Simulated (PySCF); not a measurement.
Input

```
{"job": {"kind": "uv", "xc": "PBE0", "basis": "def2-SVPD", "nstates": 8, "ntriplets": 3}, "charge": 0, "multiplicity": 1}
C     -2.066789     1.797555    -0.688308
C     -1.538182     0.939083    -0.040769
C     -0.861357    -0.117643     0.678323
N      0.570878    -0.131583     0.652232
C      1.247158     0.590335    -0.123082
C      2.730278     0.493792    -0.147273
Si    -1.303567    -1.845847    -0.024494
Br    -3.483689    -2.167246     0.222309
H     -2.557106     2.559338    -1.217423
H     -1.158730    -0.080729     1.734608
H      0.796917     1.319310    -0.810748
H      3.073705    -0.225614     0.590840
H      3.062998     0.187780    -1.138826
H      3.168023     1.468807     0.061830
H     -1.052287    -1.892940    -1.457437
H     -0.635849    -2.885455     0.738302
```

Launched as:

```sh
OMP_NUM_THREADS=1 python probes_run.py task.json out
```

Geometry: GFN2-xTB.

Computed with PBE0/def2-SVPD, SCF density, gas phase (PySCF).

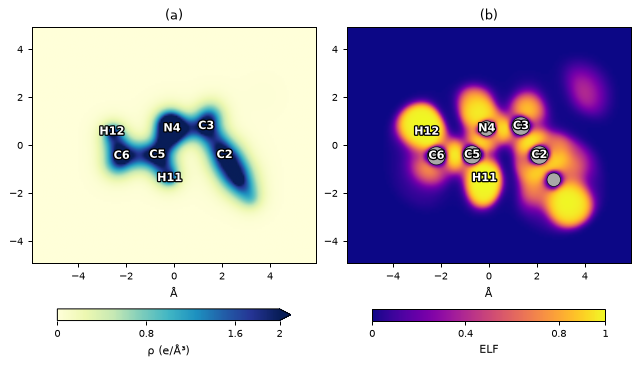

C5H8BrNSi. (a) electron density; (b) ELF on the plane of atoms N4, C5 and C6. Grey discs cover the atomic cores in the ELF map.

Read the bonding off the picture.

Answer.
- The section cuts through C, N and H sites.
- C–N (1.26 Å): the density is about 2.9 e/Å³ at the midpoint; the ELF peaks at about 0.90 between the atoms: a multiple bond.
- C–N (1.43 Å): ρ is about 2 e/Å³ halfway; the ELF peaks at about 0.90 between the atoms (localised, covalent bonding).
- The ELF also peaks beside N4, away from the bonds: lone-pair regions.

The TDDFT PBE0/def2-SVPD run behind this (16 atoms in its input) took 88 s of wall time on one thread of Arm Neoverse V1, with a peak memory of 0.98 GiB. The host was shared with other jobs, which can slow a run.
